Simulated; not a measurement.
## The perfect armchair graphene nanoribbon (N = 16, H edges)

What gap, if any, does the armchair graphene nanoribbon (N = 16, H edges) have, and how does it change under strain?

Method: DFT PBE, plane waves, PAW; relaxation of a wire's period, in the first sound run; inputs show where later runs differ.

## (1) Starting point

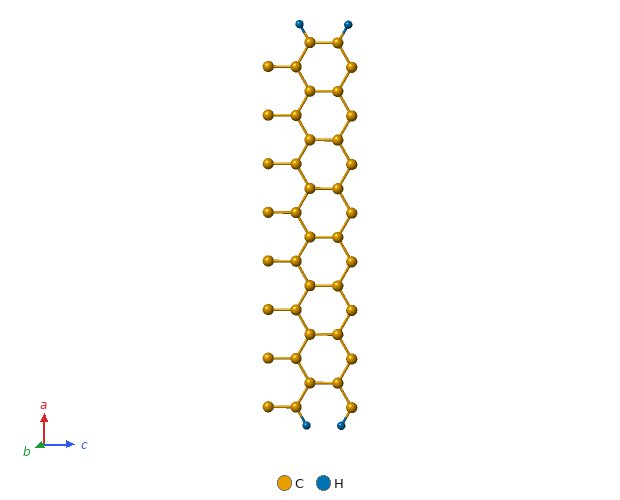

The starting structure, seen from the side, with the c axis across the page (carbon orange, hydrogen blue). Some periodic images of atoms are drawn too.

The cell holds 36 atoms: 32 C and 4 H. Cell: a = 27.300 Å, b = 7.000 Å, c = 4.260 Å, α = 90.0°, β = 90.0°, γ = 90.0°. Vacuum lies along a and b. The structure's axis is c.

## (2) The relaxed wire

Band widths follow the bond lengths, so the wire is relaxed first. The atoms and the third cell vector are free; the box across stays fixed as vacuum. A Fermi-Dirac smearing is set since the result may be a metal. The pressure printed is a third of the stress's trace over the whole box, vacuum included; only the stress along the axis is relaxed.

input.yaml

```yaml
crystal:
  lattice:
    - [27.3, 0.0, 0.0]
    - [0.0, 7.0, 0.0]
    - [0.0, 0.0, 4.26]
  atoms:
    - { symbol: C, position: [0.162148248, 0.5, 0.0] }
    - { symbol: C, position: [0.252240268, 0.5, 0.0] }
    - { symbol: C, position: [0.342332288, 0.5, 0.0] }
    - { symbol: C, position: [0.432424309, 0.5, 0.0] }
    - { symbol: C, position: [0.522516329, 0.5, 0.0] }
    - { symbol: C, position: [0.612608349, 0.5, 0.0] }
    - { symbol: C, position: [0.702700369, 0.5, 0.0] }
    - { symbol: C, position: [0.792792389, 0.5, 0.0] }
    - { symbol: C, position: [0.162148248, 0.5, 0.333333333] }
    - { symbol: C, position: [0.252240268, 0.5, 0.333333333] }
    - { symbol: C, position: [0.342332288, 0.5, 0.333333333] }
    - { symbol: C, position: [0.432424309, 0.5, 0.333333333] }
    - { symbol: C, position: [0.522516329, 0.5, 0.333333333] }
    - { symbol: C, position: [0.612608349, 0.5, 0.333333333] }
    - { symbol: C, position: [0.702700369, 0.5, 0.333333333] }
    - { symbol: C, position: [0.792792389, 0.5, 0.333333333] }
    - { symbol: H, position: [0.871781519, 0.5, 0.374413146] }
    - { symbol: H, position: [0.128205128, 0.5, 0.458920188] }
    - { symbol: C, position: [0.207194258, 0.5, 0.5] }
    - { symbol: C, position: [0.297286278, 0.5, 0.5] }
    - { symbol: C, position: [0.387378298, 0.5, 0.5] }
    - { symbol: C, position: [0.477470319, 0.5, 0.5] }
    - { symbol: C, position: [0.567562339, 0.5, 0.5] }
    - { symbol: C, position: [0.657654359, 0.5, 0.5] }
    - { symbol: C, position: [0.747746379, 0.5, 0.5] }
    - { symbol: C, position: [0.837838399, 0.5, 0.5] }
    - { symbol: C, position: [0.207194258, 0.5, 0.833333333] }
    - { symbol: C, position: [0.297286278, 0.5, 0.833333333] }
    - { symbol: C, position: [0.387378298, 0.5, 0.833333333] }
    - { symbol: C, position: [0.477470319, 0.5, 0.833333333] }
    - { symbol: C, position: [0.567562339, 0.5, 0.833333333] }
    - { symbol: C, position: [0.657654359, 0.5, 0.833333333] }
    - { symbol: C, position: [0.747746379, 0.5, 0.833333333] }
    - { symbol: C, position: [0.837838399, 0.5, 0.833333333] }
    - { symbol: H, position: [0.128205128, 0.5, 0.874413146] }
    - { symbol: H, position: [0.871781519, 0.5, 0.958920188] }
kpoints:
  mp_grid: { grid: [1, 1, 19] }
scf:
  occupations: { method: fermi_dirac, width: 0.05 }
hamiltonian:
  xc: pbe
relax:
  cell: { fix: [a, b, alpha, beta, gamma] }
  max_steps: 45
  f_tol: 0.03
```

Started as:

```sh
> dft run input.yaml --threads 4 --pin off --max-ram 16384MiB --backend cpu --events-out ev --progress --plain --runs-dir out
```

Numbers of over 12 decimals in the logs are rounded to 6 here.

Output:

```text
Engine: dft, aarch64-unknown-linux-gnu
Pseudopotentials: kind: paw
Pseudopotential: C, paw, valence charge 4, recommended cutoff 420 eV (normal), C.paw
Pseudopotential: H, paw, valence charge 1, recommended cutoff 420 eV (normal), H.paw
Functional definition: PBE
  parameter kappa = 0.804
  parameter beta = 0.066725
  exchange = pbe_x(kappa = kappa, mu = beta*pi^2/3)
  correlation = pbe_c(beta = beta)
Crystal: 36 atoms, lattice volume = 814.086 Å³
Basis set: ecut = 420 eV, 15919 PW (Γ), exchange–correlation on 384×96×60 points (8 copies of the dense FFT grid, shifted against one another)
Bands: 102, of which v1, the nominal top of the filled ones, is band 66 counted from 1 (65 counted from 0)
Symmetry: 8 space group operations
Space group: Pmma (ITA 51), of the structure as read, at distance tolerance 9.3e-5 Å
k-points: 10 of 19
Non-local potential: C, projectors of the file, l = 0: 2, l = 1: 2, l = 2: 1
Non-local potential: H, projectors of the file, l = 0: 2, l = 1: 1
PAW form: soft (Blöchl's): semilocal exchange-correlation on the pseudo side does not see the compensation charge
PAW one-centre angular grid: C, 110 points (default); XC on 64 Gauss nodes
PAW one-centre angular grid: H, 110 points (default); XC on 64 Gauss nodes
Initial density: superposition of atomic densities (neutral atoms: chi_scale 0, normalization atom), corrected by the library's trained network
Initial wavefunctions: pseudopotential atomic-orbital guess
Functional: x = pbe(κ = 0.804, μ = 0.219515), c = pbe(β = 0.066725)
SCF iter   1: F=—  HF=-8093.146102 eV  |F-HF|=—  |Δ(HF+E_count)|=         —  Δρ=2.59e-3  dr2=1.57e-1  ethr=1.77e-3  ⟨swp⟩=10.0  Hψ=5986  notcnv=0  defer=195
preconditioner: auto → Resta (q_TF=auto, 2.015 Å⁻¹)  ε∞=2.1  [insulator: Δε(μ)=0.686 eV  Ē_g=14.520 eV  σ=0.050 eV  W_gap=1.00  n_scr=118 (ndim 8)  ℏωp=15.0 eV  f_vac=0.577  D(μ)=0.01/eV (n_scr^D=0)  ε∞_Penn≈2.1  vacuum switching on, ρ_ref=1.5e-2 e/Å³]
SCF iter   2: F=—  HF=-8093.131588 eV  |F-HF|=—  |Δ(HF+E_count)|=   1.45e-2  Δρ=2.01e-3  dr2=1.14e-1  ethr=1.19e-4  ⟨swp⟩=2.0  Hψ=1596  notcnv=0  defer=283
SCF iter   3: F=—  HF=-8093.118621 eV  |F-HF|=—  |Δ(HF+E_count)|=   1.30e-2  Δρ=1.09e-3  dr2=2.83e-2  ethr=8.60e-5  ⟨swp⟩=2.0  Hψ=1108  notcnv=0  defer=283
SCF iter   4: F=—  HF=-8093.115336 eV  |F-HF|=—  |Δ(HF+E_count)|=   3.28e-3  Δρ=5.47e-4  dr2=4.47e-3  ethr=2.14e-5  ⟨swp⟩=1.6  Hψ=1146  notcnv=0  defer=285
SCF iter   5: F=—  HF=-8093.115995 eV  |F-HF|=—  |Δ(HF+E_count)|=   6.59e-4  Δρ=1.92e-4  dr2=2.33e-4  ethr=3.39e-6  ⟨swp⟩=2.4  Hψ=1517  notcnv=0  defer=290
SCF iter   6: F=—  HF=-8093.116453 eV  |F-HF|=—  |Δ(HF+E_count)|=   4.58e-4  Δρ=7.63e-5  dr2=4.13e-5  ethr=1.77e-7  ⟨swp⟩=2.0  Hψ=1226  notcnv=0  defer=290
SCF iter   7: F=—  HF=-8093.117028 eV  |F-HF|=—  |Δ(HF+E_count)|=   5.75e-4  Δρ=1.92e-5  dr2=3.82e-6  ethr=3.13e-8  ⟨swp⟩=2.3  Hψ=1302  notcnv=0  defer=290
SCF iter   8: F=—  HF=-8093.117028 eV  |F-HF|=—  |Δ(HF+E_count)|=   9.46e-8  Δρ=6.12e-6  dr2=2.19e-7  ethr=2.90e-9  ⟨swp⟩=2.0  Hψ=1201  notcnv=0  defer=290
SCF iter   9: F=-8093.117029 eV  HF=-8093.117029 eV  |F-HF|=1.62e-7  |Δ(HF+E_count)|=   9.87e-7  Δρ=2.32e-6  dr2=3.80e-8  ethr=7.58e-11  ⟨swp⟩=4.1  Hψ=3035  notcnv=0
SCF 1 converged in 9 iterations: F = -8093.117029 eV  dr2 = 3.80e-8
  greatest PAW one-centre occupation: 0.674 electrons in one spin orbital (limit 2), on the C atom at site 32 (counted from 0), in its partial waves of l = 0
relax step   1: F+E_penalty+E_count = -8093.11702920 eV  Δ(F+E_penalty+E_count) = +0.000e0 eV  max|allowed force component| = 2.389e0 eV/Å  Δτ_max = 0.0000 Å  P = +0.752 GPa  Ω = 814.086 Å³  fix = [a, b, alpha, beta, gamma]  reactions: a +0.922, b +0.118 GPa  (9 SCF iters, dr2 threshold 1.00e-7 eV, accepted)
Crystal: 36 atoms, lattice volume = 817.779 Å³
Basis set: ecut = 420 eV, 16019 PW (Γ), exchange–correlation on 384×96×60 points (8 copies of the dense FFT grid, shifted against one another)
Initial density: handed on by an earlier stage of this run
Initial wavefunctions: those handed on with the density
iter 1 solved again at ethr=6.32e-5 eV; its pass at ethr=3.10e-3 eV (dr2=8.34e-2 eV) is discarded
SCF iter   1: F=—  HF=-8093.336840 eV  |F-HF|=—  |Δ(HF+E_count)|=         —  Δρ=3.62e-3  dr2=8.35e-2  ethr=6.32e-5  ⟨swp⟩=6.4  Hψ=4384  notcnv=0  defer=3
preconditioner: auto → Resta (q_TF=auto, 2.013 Å⁻¹)  ε∞=2.1  [insulator: Δε(μ)=0.694 eV  Ē_g=14.181 eV  σ=0.050 eV  W_gap=1.00  n_scr=118 (ndim 8)  ℏωp=14.9 eV  f_vac=0.582  D(μ)=0.00/eV (n_scr^D=0)  ε∞_Penn≈2.1  vacuum switching on, ρ_ref=1.5e-2 e/Å³]
SCF iter   2: F=—  HF=-8093.319204 eV  |F-HF|=—  |Δ(HF+E_count)|=   1.76e-2  Δρ=1.55e-3  dr2=2.39e-2  ethr=6.32e-5  ⟨swp⟩=3.9  Hψ=2018  notcnv=0  defer=1
SCF iter   3: F=—  HF=-8093.319394 eV  |F-HF|=—  |Δ(HF+E_count)|=   1.90e-4  Δρ=9.11e-4  dr2=2.75e-2  ethr=1.81e-5  ⟨swp⟩=3.2  Hψ=1845  notcnv=0  defer=21
SCF iter   4: F=—  HF=-8093.315780 eV  |F-HF|=—  |Δ(HF+E_count)|=   3.61e-3  Δρ=3.53e-4  dr2=1.37e-3  ethr=1.81e-5  ⟨swp⟩=2.1  Hψ=1193  notcnv=0  defer=30
SCF iter   5: F=—  HF=-8093.316214 eV  |F-HF|=—  |Δ(HF+E_count)|=   4.34e-4  Δρ=1.34e-4  dr2=9.97e-5  ethr=1.04e-6  ⟨swp⟩=2.0  Hψ=1297  notcnv=0  defer=28
SCF iter   6: F=—  HF=-8093.316226 eV  |F-HF|=—  |Δ(HF+E_count)|=   1.18e-5  Δρ=4.63e-5  dr2=1.43e-5  ethr=7.56e-8  ⟨swp⟩=2.0  Hψ=1161  notcnv=0  defer=29
SCF iter   7: F=-8093.316229 eV  HF=-8093.316229 eV  |F-HF|=1.93e-7  |Δ(HF+E_count)|=   2.74e-6  Δρ=1.25e-5  dr2=1.05e-6  ethr=2.73e-9  ⟨swp⟩=4.7  Hψ=3154  notcnv=0
SCF 2 converged in 7 iterations: F = -8093.316229 eV  dr2 = 1.05e-6
  greatest PAW one-centre occupation: 0.676 electrons in one spin orbital (limit 2), on the C atom at site 33 (counted from 0), in its partial waves of l = 0
relax step   2: F+E_penalty+E_count = -8093.31622918 eV  Δ(F+E_penalty+E_count) = -1.992e-1 eV  max|allowed force component| = 7.359e-1 eV/Å  Δτ_max = 0.0443 Å  P = +0.243 GPa  Ω = 817.779 Å³  energy of the carried Pulay correction = -4.572e-3 eV  fix = [a, b, alpha, beta, gamma]  reactions: a +0.426, b +0.112 GPa  (7 SCF iters, dr2 threshold 3.60e-6 eV, accepted)
Crystal: 36 atoms, lattice volume = 818.556 Å³
iter 1 solved again at ethr=1.24e-5 eV; its pass at ethr=3.10e-3 eV (dr2=1.64e-2 eV) is discarded
SCF iter   1: F=—  HF=-8093.337412 eV  |F-HF|=—  |Δ(HF+E_count)|=         —  Δρ=1.79e-3  dr2=1.64e-2  ethr=1.24e-5  ⟨swp⟩=4.1  Hψ=3993  notcnv=0  defer=1
[...]
preconditioner: auto → Resta (q_TF=auto, 2.013 Å⁻¹)  ε∞=2.1  [insulator: Δε(μ)=0.708 eV  Ē_g=14.193 eV  σ=0.050 eV  W_gap=1.00  n_scr=118 (ndim 8)  ℏωp=14.9 eV  f_vac=0.581  D(μ)=0.00/eV (n_scr^D=0)  ε∞_Penn≈2.1  vacuum switching on, ρ_ref=1.5e-2 e/Å³]
SCF iter   2: F=—  HF=-8093.339241 eV  |F-HF|=—  |Δ(HF+E_count)|=   9.74e-4  Δρ=1.80e-5  dr2=3.70e-7  ethr=7.45e-10  ⟨swp⟩=3.3  Hψ=2286  notcnv=0  defer=20
SCF iter   3: F=—  HF=-8093.339429 eV  |F-HF|=—  |Δ(HF+E_count)|=   1.88e-4  Δρ=7.27e-6  dr2=5.96e-7  ethr=2.80e-10  ⟨swp⟩=2.1  Hψ=1366  notcnv=0  defer=20
SCF iter   4: F=—  HF=-8093.339480 eV  |F-HF|=—  |Δ(HF+E_count)|=   5.11e-5  Δρ=1.09e-6  dr2=1.47e-8  ethr=2.80e-10  ⟨swp⟩=2.0  Hψ=1161  notcnv=0  defer=20
SCF iter   5: F=—  HF=-8093.339481 eV  |F-HF|=—  |Δ(HF+E_count)|=   7.40e-7  Δρ=4.03e-7  dr2=1.44e-9  ethr=1.12e-11  ⟨swp⟩=2.1  Hψ=1284  notcnv=0  defer=20
SCF iter   6: F=-8093.339481 eV  HF=-8093.339481 eV  |F-HF|=2.59e-9  |Δ(HF+E_count)|=   6.56e-9  Δρ=1.66e-7  dr2=2.16e-10  ethr=1.00e-12  ⟨swp⟩=5.0  Hψ=3151  notcnv=0
SCF 5 converged in 6 iterations: F = -8093.339481 eV  dr2 = 2.16e-10
relax step   5: F+E_penalty+E_count = -8093.33948117 eV  Δ(F+E_penalty+E_count) = -5.604e-3 eV  max|allowed force component| = 1.080e-2 eV/Å  Δτ_max = 0.0000 Å  P = +0.044 GPa  Ω = 818.669 Å³  fix = [a, b, alpha, beta, gamma]  reactions: a -0.003, b +0.134 GPa  stress off target by 1.67e-3 GPa on what of the cell is left free  SCF on the basis re-selected at this cell (its energy is not comparable with the rows above)  (6 SCF iters)
basis re-selected at this cell: Δ(F+E_penalty+E_count) = -5.604e-3 eV, ΔP = +0.009 GPa vs the last step (what re-selecting the basis moved, of the pressure what is left beyond the Pulay correction that the steps carried, after the strain that the cell walked since its last selection, with what the two solves' SCF thresholds leave and, on support functions, any second-order correction that the steps lacked; it is no m [...]
SCF converged after 6 iterations
Free energy (F): -8093.339481 eV
Harris-Foulkes:  -8093.339481 eV  (|F-HF|=2.59e-9)
Internal energy: -8093.339392 eV  (E = F + TS)
E sigma→0 (E₀):  -8093.339437 eV
Entropy (-TS):   -0.000089 eV (-0.002 meV/atom)
Fermi energy:    -0.084648 eV
--- Per-component energies (eV) ---
  E_band       = -1201.131335
  E_kinetic    = 2958.466912
  E_local      = -30082.834448  (includes V_loc(G=0)·N_el)
  E_nonlocal   = 880.380583
  E_hartree    = 13603.859173
  E_xc         = -1569.632010
  E_vxc        = -1944.607290  (∫ρ·V_xc dr)
  E_paw        = -3181.068055  (= ΣΔE_a)
  E_vpaw       = -220.251820  (= ΣTr[D̂ρ^β])
  E_aug_tail   = -0.005312  (compensation charges beyond the density's cutoff)
  E_ewald      = 9297.493767
  E_smearing   = -0.000089  (= −TS)
  E_closure    = -0.000000  (closes the sum)
  Σ components = -8093.339481   (vs F -8093.339481, Δ=0.00e0)
--- Forces (eV/Å), atoms counted from 1 ---
  atom   1  C     -0.00482014    -0.00000000     0.00991450
  atom   2  C     -0.00558257     0.00000000    -0.00320378
  atom   3  C      0.00254275     0.00000000    -0.00770747
  atom   4  C      0.00094274     0.00000000     0.00230016
  atom   5  C     -0.00338826     0.00000000    -0.00603577
  atom   6  C      0.00527208     0.00000000    -0.00547299
  atom   7  C     -0.00362418     0.00000000     0.00250462
  atom   8  C     -0.00300670    -0.00000000    -0.01080210
  atom   9  C     -0.00482014     0.00000000    -0.00991450
  atom  10  C     -0.00558257     0.00000000     0.00320378
  atom  11  C      0.00254275     0.00000000     0.00770747
  atom  12  C      0.00094274    -0.00000000    -0.00230016
  atom  13  C     -0.00338826    -0.00000000     0.00603577
  atom  14  C      0.00527208     0.00000000     0.00547299
  atom  15  C     -0.00362418    -0.00000000    -0.00250462
  atom  16  C     -0.00300670     0.00000000     0.01080210
  atom  17  H     -0.00451170    -0.00000000    -0.00238827
  atom  18  H      0.00451170     0.00000000     0.00238827
  atom  19  C      0.00300670    -0.00000000    -0.01080210
  atom  20  C      0.00362418     0.00000000     0.00250462
  atom  21  C     -0.00527208     0.00000000    -0.00547299
  atom  22  C      0.00338826     0.00000000    -0.00603577
  atom  23  C     -0.00094274     0.00000000     0.00230016
  atom  24  C     -0.00254275    -0.00000000    -0.00770747
  atom  25  C      0.00558257    -0.00000000    -0.00320378
  atom  26  C      0.00482014     0.00000000     0.00991450
  atom  27  C      0.00300670     0.00000000     0.01080210
  atom  28  C      0.00362418    -0.00000000    -0.00250462
  atom  29  C     -0.00527208    -0.00000000     0.00547299
  atom  30  C      0.00338826    -0.00000000     0.00603577
  atom  31  C     -0.00094274    -0.00000000    -0.00230016
  atom  32  C     -0.00254275    -0.00000000     0.00770747
  atom  33  C      0.00558257    -0.00000000     0.00320378
  atom  34  C      0.00482014     0.00000000    -0.00991450
  atom  35  H      0.00451170    -0.00000000    -0.00238827
  atom  36  H     -0.00451170     0.00000000     0.00238827
  max |Σ_I F_I| component: 3.47e-18 eV/Å
--- Stress (GPa, compression-positive) ---
       -0.003402       0.000000       0.000000
        0.000000       0.134162       0.000000
        0.000000       0.000000       0.001674
  P = ⅓ Tr σ = 0.0441 GPa (0.441 kbar)
--- Relaxed structure (4 steps of the walk, 4 accepted, 1 SCFs on fresh bases) ---
  F+E_penalty+E_count = -8093.33948117 eV   max|allowed force component| = 1.080e-2 eV/Å   (the final SCF, on the basis selected at the relaxed cell)
  cell:  # Å, volume = 818.6687 Å³
    - [27.3, 0.0, 0.0]
    - [0.0, 7.0, 0.0]
    - [0.0, 0.0, 4.283981]
  atoms:
    - { symbol: C, position: [0.162294, 0.500000, 0.00681429] }
    - { symbol: C, position: [0.251522, 0.500000, -0.000161154] }
    - { symbol: C, position: [0.341995, 0.500000, -0.000215157] }
    - { symbol: C, position: [0.432283, 0.500000, 0.000403487] }
    - { symbol: C, position: [0.522547, 0.500000, -3.29740352191454e-5] }
    - { symbol: C, position: [0.612925, 0.500000, 1.2937008679684138e-5] }
    - { symbol: C, position: [0.703130, 0.500000, 0.00071121] }
    - { symbol: C, position: [0.793550, 0.500000, -0.00105685] }
    - { symbol: C, position: [0.162294, 0.500000, 0.326519] }
    - { symbol: C, position: [0.251522, 0.500000, 0.333494] }
    - { symbol: C, position: [0.341995, 0.500000, 0.333548] }
    - { symbol: C, position: [0.432283, 0.500000, 0.332930] }
    - { symbol: C, position: [0.522547, 0.500000, 0.333366] }
    - { symbol: C, position: [0.612925, 0.500000, 0.333320] }
    - { symbol: C, position: [0.703130, 0.500000, 0.332622] }
    - { symbol: C, position: [0.793550, 0.500000, 0.334390] }
    - { symbol: H, position: [0.872788, 0.500000, 0.386626] }
    - { symbol: H, position: [0.127212, 0.500000, 0.446708] }
    - { symbol: C, position: [0.206450, 0.500000, 0.498943] }
    - { symbol: C, position: [0.296870, 0.500000, 0.500711] }
    - { symbol: C, position: [0.387075, 0.500000, 0.500013] }
    - { symbol: C, position: [0.477453, 0.500000, 0.499967] }
    - { symbol: C, position: [0.567717, 0.500000, 0.500403] }
    - { symbol: C, position: [0.658005, 0.500000, 0.499785] }
    - { symbol: C, position: [0.748478, 0.500000, 0.499839] }
    - { symbol: C, position: [0.837706, 0.500000, 0.506814] }
    - { symbol: C, position: [0.206450, 0.500000, 0.834390] }
    - { symbol: C, position: [0.296870, 0.500000, 0.832622] }
    - { symbol: C, position: [0.387075, 0.500000, 0.833320] }
    - { symbol: C, position: [0.477453, 0.500000, 0.833366] }
    - { symbol: C, position: [0.567717, 0.500000, 0.832930] }
    - { symbol: C, position: [0.658005, 0.500000, 0.833548] }
    - { symbol: C, position: [0.748478, 0.500000, 0.833494] }
    - { symbol: C, position: [0.837706, 0.500000, 0.826519] }
    - { symbol: H, position: [0.127212, 0.500000, 0.886626] }
    - { symbol: H, position: [0.872788, 0.500000, 0.946708] }
```

Run time: 82 s. Hardware: 4 threads of Arm Neoverse V1, shared host; peak memory 2.4 GiB; 5.4 min of CPU time.

Step by step:

```tsv
step	energy less that of the first step (eV)	largest force component (eV/Å)	pressure (GPa)	volume (Å³)
1	0.0000	2.3889	0.75	814.09
2	-0.1992	0.7359	0.24	817.78
3	-0.2167	0.0604	0.07	818.56
4	-0.2168	0.0104	0.03	818.67
5*	-0.2225	0.0108	0.04	818.67
```

Relaxation steps marked * repeat the geometry before them on a plane-wave basis chosen anew for their cell, so energy and pressure can jump there.

Forces are held to the 8 operations that the run works with; a distortion that breaks them can't arise in this run.

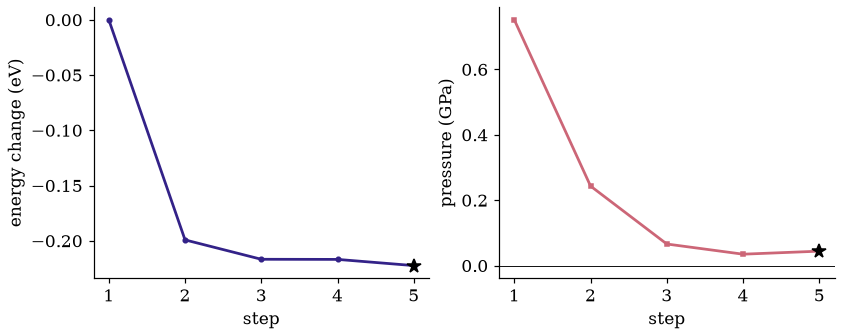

Energy and pressure along the relaxation. Stars mark steps on a basis chosen anew.

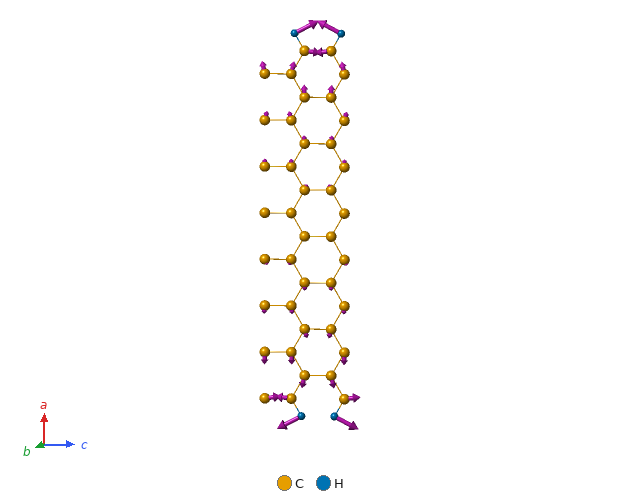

Displacements in the relaxation, exaggerated, measured against the changing cell; the longest in the cell stands for 0.06 Å. Some periodic images of atoms are drawn too.

```tsv
cell as run	before	after	change
c (Å)	4.260	4.284	+0.6 %
```

The atoms that moved most (Å, along periodic axes as changes of fractional coordinates times the final cell, across vacuum about the mean position):

```tsv
atom	dx	dy	dz	length
H36	0.027	0.000	-0.052	0.059
H18	-0.027	0.000	-0.052	0.059
H17	0.027	0.000	0.052	0.059
H35	-0.027	0.000	0.052	0.059
C1	0.004	0.000	0.029	0.029
C9	0.004	0.000	-0.029	0.029
C26	-0.004	0.000	0.029	0.029
C34	-0.004	0.000	-0.029	0.029
```

This step gave:

```yaml
cell_length_along_the_wire: 4.284 Å
```

The cell's length comes to 4.284 Å with spin left out.

(Continued in part 2 of 3.)

[Logs are printed without paths, hosts, clocks, repeated set-up lines and the standing remarks that a program may print on its own settings, such as how far it seeks lower states.]

[Hosts, paths, dates, database ids (printed as entryN), source tags and the programs' standing remarks are cut or masked in the printed files.]
